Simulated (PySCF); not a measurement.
C₃H₈N₃PSi

```yaml
atoms:
  - { symbol: C, position_ang: [-1.1820, 1.9453, -0.5524] }
  - { symbol: N, position_ang: [-0.2000, 1.5521, 0.1189] }
  - { symbol: Si, position_ang: [0.4908, 0.0002, 0.4504] }
  - { symbol: N, position_ang: [1.0414, -0.1006, 2.0803] }
  - { symbol: P, position_ang: [2.2735, -0.3663, -0.8661] }
  - { symbol: C, position_ang: [-0.7393, -1.4787, 0.2568] }
  - { symbol: C, position_ang: [-1.3313, -1.4486, -1.0370] }
  - { symbol: N, position_ang: [-1.7820, -1.3786, -2.0882] }
  - { symbol: H, position_ang: [-1.8900, 1.2937, -1.0675] }
  - { symbol: H, position_ang: [-1.3574, 3.0146, -0.6388] }
  - { symbol: H, position_ang: [0.4229, 0.1806, 2.8235] }
  - { symbol: H, position_ang: [1.9747, 0.2207, 2.2772] }
  - { symbol: H, position_ang: [1.5248, -0.5615, -2.0141] }
  - { symbol: H, position_ang: [2.4839, 0.9704, -1.1539] }
  - { symbol: H, position_ang: [-1.5230, -1.4097, 1.0108] }
  - { symbol: H, position_ang: [-0.2147, -2.4248, 0.3887] }
```

Geometry: GFN2-xTB.

Method: PBE0/pcSseg-1, SCF density, gas phase, non-relativistic in PySCF 2.14.0.

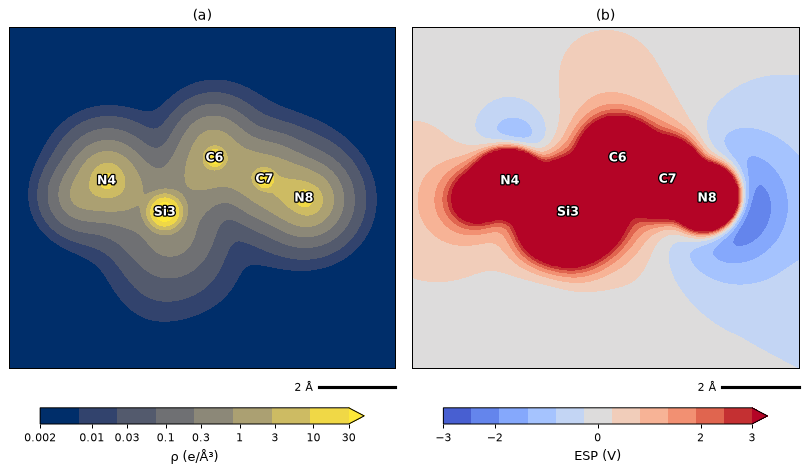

Figure 1. (a) electron density; (b) electrostatic potential on the plane of atoms Si3, C6 and C7.

**What do the fields say about this system?**

The plane passes through Si, N and C nuclei. C–N (1.15 Å): the density is about 3.6 e/Å³ at the midpoint. C–C (1.42 Å): the density is about 1.9 e/Å³ at the midpoint. Si–N (1.72 Å): the density is about 1.1 e/Å³ at the midpoint. C–Si (1.93 Å): the density is about 0.87 e/Å³ at the midpoint. In this plane, outside the dense part of the molecule, the potential is most negative (−2.3 V) near N8.

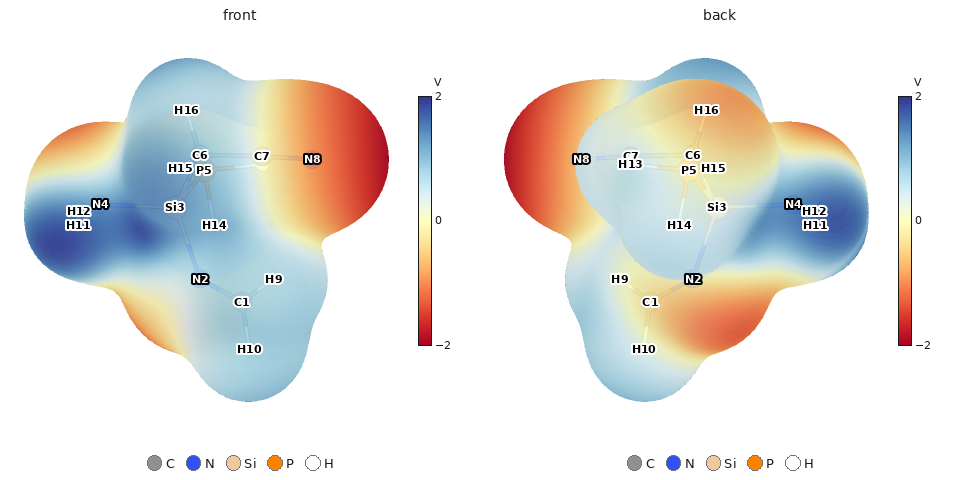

Figure 2. The electrostatic potential painted on the density surface at 0.002 e/bohr³, seen from the front and from behind; red is negative and blue positive.

**Which sites attract a positive test charge, and which a negative one?**

A positive charge is drawn to the negative regions and a negative charge to the positive ones. The most negative region (about −1.9 V) lies over N8, the most positive (about +1.8 V) over Si3, H11 and H12. N8 is a likely acceptor of a hydrogen bond.

**How polar is the molecule by this calculation?**

Its dipole moment is 3.53 D.

The PBE0/pcSseg-1 NMR shielding run behind this (16 atoms in its input) needed 44 s (wall time) on one thread of Arm Neoverse V1, with a peak memory of 0.85 GiB. The host was shared, so the time is rough.
